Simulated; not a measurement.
# Relaxation around Mg on the B site in BP

Mg on the B site in BP, a crystal with space group F4̄3m: charge state −1, in a supercell of 64 atoms. The atoms were relaxed with r²SCAN.

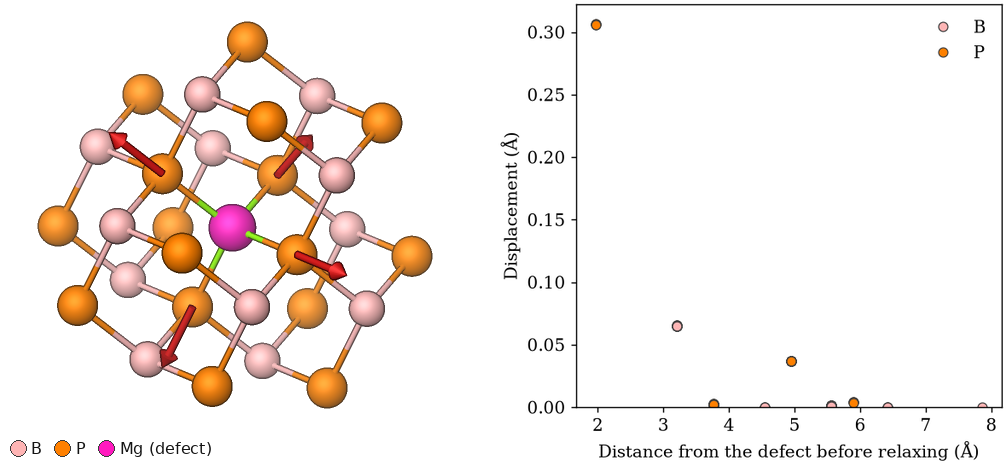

Left: the surroundings of the defect before relaxing, with arrows 5 times as long as the displacements. Right: how far each other atom moves.

The nearest neighbours of the Mg atom are four P. Their distance from it grows from 1.96 to 2.27 Å on average. The largest displacement of another atom is 0.31 Å; beyond 4.5 Å, half the shortest distance between a defect and its periodic image, no atom moves by more than 0.04 Å.

The run (relaxation of atoms, r2SCAN, MgB31P32, 64 atoms, charge -1, k-mesh 1×1×1, cutoff 500 eV) took 36 s on 4 threads of Arm Neoverse V1, shared host.
